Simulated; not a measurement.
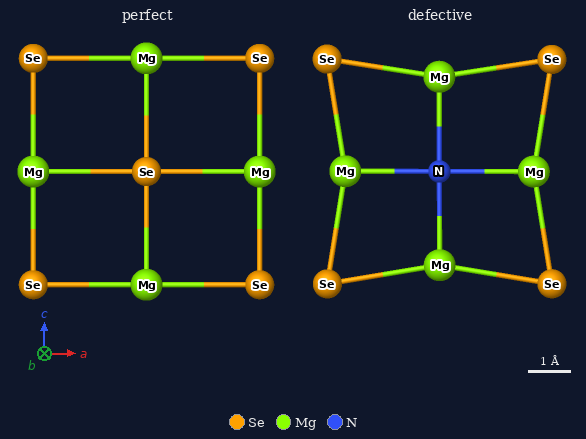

Left: perfect MgSe. Right: the same region with one point defect, after relaxing the atoms in a supercell of 64 sites. The picture is a ball-and-stick view of the atoms within 5.4 Å of one point, in a slice 4.2 Å thick across the line of sight, seen along the b axis.

Level of theory: DFT, PBEsol, PAW, plane waves. Set-up: plane-wave cutoff 420 eV; k-point mesh 1 × 1 × 1; mesh shifted by (0.25, 0.25, 0.25); no spin polarisation. Fermi-Dirac smearing of 0.01 eV. A uniform background neutralises the charged cell. The axes drawn are those of the host's conventional cell.

### What kind of defect was made?

A selenium atom is replaced by nitrogen.

The charge state of the cell is −1.

### How does the lattice respond?

In the host the Se atom has 6 Mg at 2.72 Å; the N atom ends with 6 Mg at 2.26 to 2.28 Å. Of the host's atoms, a magnesium atom moves furthest from its site, by 0.47 Å.

Limits of the set-up: the cell is charged, on a uniform background, and energies carry no finite-size correction.

Cost: the PBEsol relaxation behind this (64 atoms in its input) took 8.9 s of wall time on one NVIDIA GB300 GPU, with 8 threads of Arm Neoverse V2. Launch command: `dft run in.yaml --threads 8 --pin off --max-ram 118750MiB --runs-dir r --events-out ev --progress --plain --backend cuda --devices 0,`. The machine was shared, and the program was a development build.
